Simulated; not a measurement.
Input

```
crystal:
  periodic: [false, false, false]
  atoms:
    - {symbol: Si, position_ang: [0.514506, 0.643702, 0.479282]}
    - {symbol: C, position_ang: [0.960640, 0.166030, 2.235556]}
    - {symbol: C, position_ang: [2.203694, 0.233812, 2.738962]}
    - {symbol: H, position_ang: [0.152382, -0.137039, 2.918927]}
    - {symbol: H, position_ang: [3.059085, 0.540835, 2.123878]}
    - {symbol: H, position_ang: [2.427360, -0.014160, 3.784256]}
    - {symbol: C, position_ang: [2.075437, 1.013902, -0.493565]}
    - {symbol: C, position_ang: [2.256511, 2.107863, -1.252047]}
    - {symbol: H, position_ang: [2.878054, 0.259428, -0.489197]}
    - {symbol: H, position_ang: [1.492919, 2.893725, -1.318644]}
    - {symbol: H, position_ang: [3.164310, 2.268729, -1.847665]}
    - {symbol: C, position_ang: [-0.543740, 2.197463, 0.518992]}
    - {symbol: C, position_ang: [-1.862102, 2.191169, 0.263629]}
    - {symbol: H, position_ang: [-0.080133, 3.154671, 0.803332]}
    - {symbol: H, position_ang: [-2.378298, 1.264460, -0.020511]}
    - {symbol: H, position_ang: [-2.480259, 3.096008, 0.322751]}
    - {symbol: N, position_ang: [-0.364241, -0.674487, -0.248389]}
    - {symbol: C, position_ang: [-0.722748, -0.605694, -1.660828]}
    - {symbol: C, position_ang: [0.175478, -1.445294, -2.567239]}
    - {symbol: C, position_ang: [-0.802905, -1.866388, 0.462521]}
    - {symbol: C, position_ang: [-2.238009, -1.779145, 0.981214]}
    - {symbol: H, position_ang: [-0.679169, 0.449458, -1.986301]}
    - {symbol: H, position_ang: [-1.780434, -0.910602, -1.795967]}
    - {symbol: H, position_ang: [1.217449, -1.093760, -2.506520]}
    - {symbol: H, position_ang: [0.158864, -2.508862, -2.279812]}
    - {symbol: H, position_ang: [-0.152092, -1.378875, -3.617754]}
    - {symbol: H, position_ang: [-0.702602, -2.747314, -0.200676]}
    - {symbol: H, position_ang: [-0.118433, -2.057708, 1.306997]}
    - {symbol: H, position_ang: [-2.339576, -0.959390, 1.711284]}
    - {symbol: H, position_ang: [-2.948485, -1.584776, 0.161077]}
    - {symbol: H, position_ang: [-2.543443, -2.717762, 1.472437]}
basis:
  gaussian: {orbitals: def2-TZVP, fitting: {mean_field: def2-universal-jkfit}, initial_orbitals: start.molden}
hamiltonian: {xc: pbe0, dispersion: d4}
scf: {omitted_lower_state_checks: [starts]}
output: {orbitals: {seedname: orbitals}}
```

Launched as:

```sh
dft run in.yaml --threads 2 --pin off --events-out ev --progress --plain --max-ram 20480MiB --backend cuda --devices 0, --max-vram 18GiB
```

Geometry: r2SCAN-D4/def2-SVP.

Computed with RKS PBE0-D4/def2-TZVP.

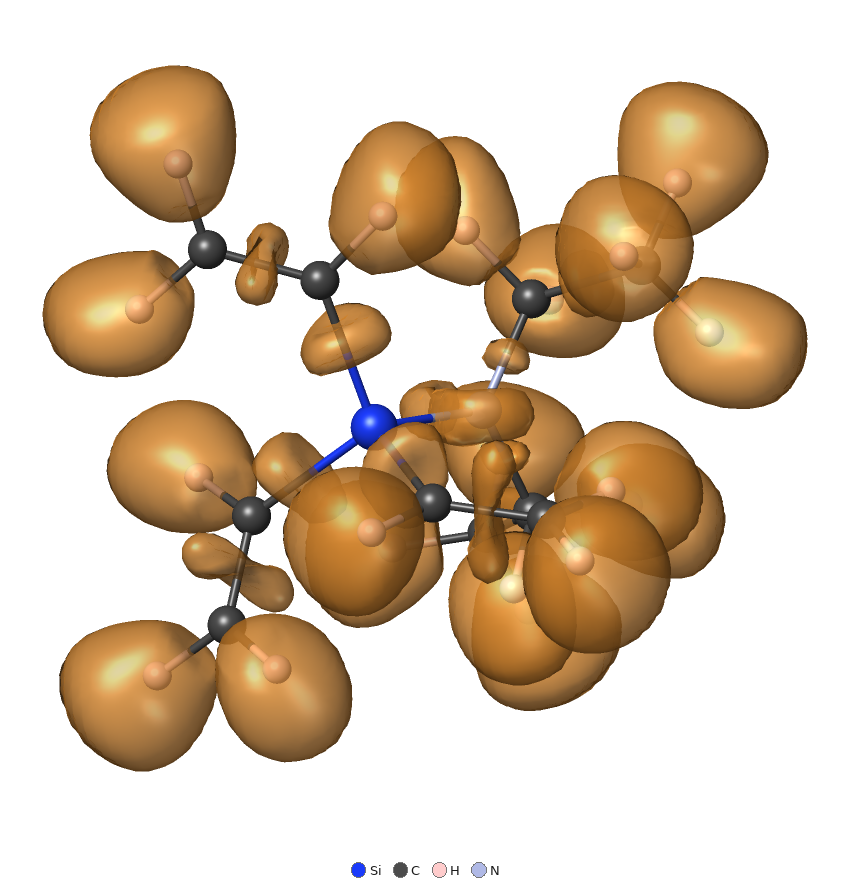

C10H19NSi. Isosurface of the electron localisation function at 0.85 (orange), seen at a tilt. Only the valence region is drawn (cores and ρ < 0.01 e/Å³ removed).

Where are the electrons localised?

The surface consists of five regions between bonded C–C atoms (shared pairs), two regions between bonded C–N atoms (shared pairs), three regions between bonded C–Si atoms (shared pairs), one region between bonded N–Si atoms (shared pairs) and 19 regions around hydrogen nuclei.

Values along some short contacts:
C–C (1.34 Å): the ELF peaks at about 0.95 between the atoms: a multiple bond. C–N (1.46 Å): the ELF peaks at about 0.90 between the atoms; a covalent bond.

The PBE0-D4/def2-TZVP single point behind this (31 atoms in its input) took 3.9 s of wall time on one NVIDIA H100 GPU, with 2 threads of AMD EPYC 7R13. The host and GPU were shared, so the time is rough. The program was a development build.
